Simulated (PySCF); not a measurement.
Atomic calculation, with input and output: V⁺

- system: V⁺, configuration 1s2 2s2 2p6 3s2 3p6 3d4, multiplicity 5.
- method: unrestricted PBE0, dyall-av2z, non-relativistic, point nucleus (PySCF)

## Input
```python
from pyscf import gto, scf, dft, mp, cc
import basis_set_exchange as bse
mol = gto.M(atom="V 0 0 0", charge=1, spin=4, symmetry="D2h",
            basis=gto.basis.parse(bse.get_basis("dyall-av2z", elements=["V"], fmt="nwchem")))
mf = dft.UKS(mol, xc="PBE0")
mf.irrep_nelec = {'Ag': (4, 3), 'B1g': (1, 0), 'B2g': (1, 0), 'B3g': (1, 0), 'B1u': (2, 2), 'B2u': (2, 2), 'B3u': (2, 2)}
mf.kernel()
```

The script is an equivalent of what the driver set up; the driver started from orbitals of its own, so the log can be shorter than this script's would be, and it computed the properties (radii, ⟨L²⟩, response) afterwards. It held the occupations shell by shell, which the script's counts by irreducible representation don't always enforce.

Hardware: 1 CPU thread, shared host.

## Output (extracts)
```
damping factor = 0
level_shift factor = 0
DIIS = <class 'pyscf.scf.diis.CDIIS'>
diis_start_cycle = 1
diis_space = 10
diis_damp = 0
SCF conv_tol = 1e-09
SCF conv_tol_grad = None
number electrons alpha = 13  beta = 9
XC functionals = PBE0
    C. Adamo and V. Barone.,  J. Chem. Phys. 110, 6158 (1999)
    M. Ernzerhof and G. E. Scuseria.,  J. Chem. Phys. 110, 5029 (1999)
cycle= 1 E= -943.467280371379  delta_E= -0.0101  |g|= 0.0187  |ddm|= 0.0728
cycle= 2 E= -943.467293691315  delta_E= -1.33e-05  |g|= 0.0179  |ddm|= 0.0158
cycle= 3 E= -943.467372217544  delta_E= -7.85e-05  |g|= 0.00407  |ddm|= 0.00822
cycle= 4 E= -943.467378195146  delta_E= -5.98e-06  |g|= 0.000631  |ddm|= 0.00444
cycle= 5 E= -943.467381941685  delta_E= -3.75e-06  |g|= 0.000515  |ddm|= 0.00463
cycle= 6 E= -943.467385270125  delta_E= -3.33e-06  |g|= 0.000514  |ddm|= 0.0042
cycle= 7 E= -943.467425515097  delta_E= -4.02e-05  |g|= 0.00128  |ddm|= 0.0574
cycle= 8 E= -943.467441243507  delta_E= -1.57e-05  |g|= 0.00141  |ddm|= 0.0287
cycle= 9 E= -943.467449159824  delta_E= -7.92e-06  |g|= 0.00351  |ddm|= 0.0269
cycle= 10 E= -943.467415962222  delta_E= 3.32e-05  |g|= 0.00888  |ddm|= 0.115
cycle= 11 E= -943.4674464229  delta_E= -3.05e-05  |g|= 0.00544  |ddm|= 0.0306
cycle= 12 E= -943.467461023393  delta_E= -1.46e-05  |g|= 0.000931  |ddm|= 0.0282
cycle= 13 E= -943.467461590647  delta_E= -5.67e-07  |g|= 1.2e-05  |ddm|= 0.00784
cycle= 14 E= -943.467461592072  delta_E= -1.43e-09  |g|= 9.03e-06  |ddm|= 0.000673
cycle= 15 E= -943.467461592125  delta_E= -5.31e-11  |g|= 3.02e-08  |ddm|= 8.23e-05
converged SCF energy = -943.467461592125  <S^2> = 6.0003067  2S+1 = 5.0001227
```

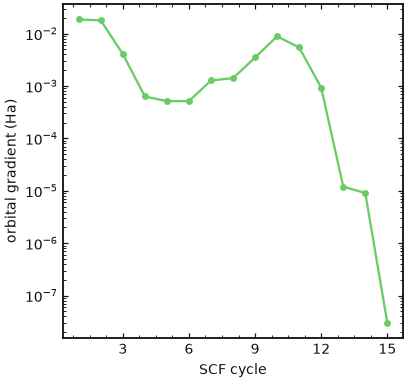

Fig. 1: Convergence: orbital gradient against the SCF cycle. The residual falls unevenly and jumps up by a factor of two or more 3 times on the way down. It goes from 0.019 to 3.0×10⁻⁸ in 15 steps.

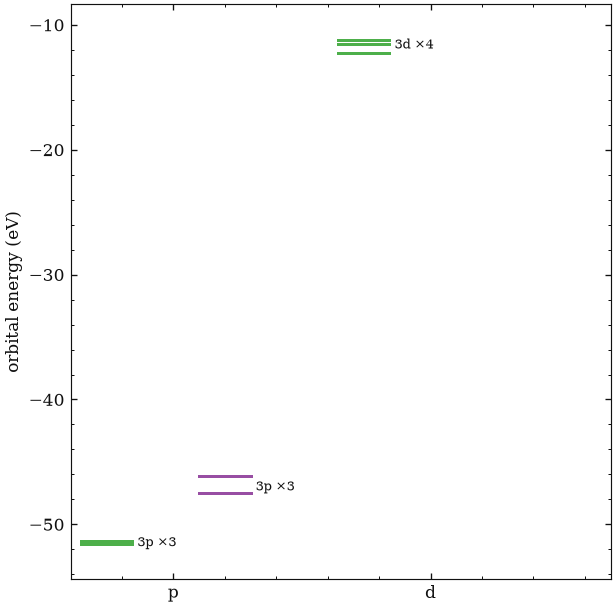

Fig. 2: Orbital energies of the mean field, from the top down to −51.6 eV, by angular momentum, α spin at the left of each column and β at the right; ×n counts the orbitals under one label. The highest filled orbital is 3d α at −11.2 eV, the lowest empty one s α at −8.68 eV.

## Summary

- outcome: converged
- total energy: −943.467462 hartree
- kinetic energy: 942.658309 hartree
- ⟨S²⟩: 6.000
- ⟨L²⟩: 6.18
- SCF iterations: 15
- CPU time: 9.1 s (integrals apart)
